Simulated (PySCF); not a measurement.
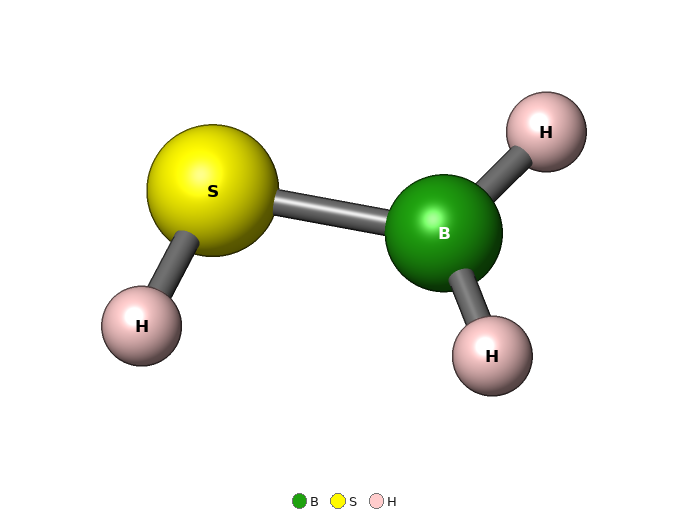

The geometry was computed by an optimisation with PBE0-D4/def2-TZVP. No frequency run is at hand to confirm it as a minimum. Level of theory: CCSD(T)/CBS estimate, frozen core: MP2 correlation extrapolated from def2-TZVPP and def2-QZVPP, CCSD(T) minus MP2 from the smaller set (PySCF 2.14.0).

Q: What is the T1 diagnostic?

A: 0.015.
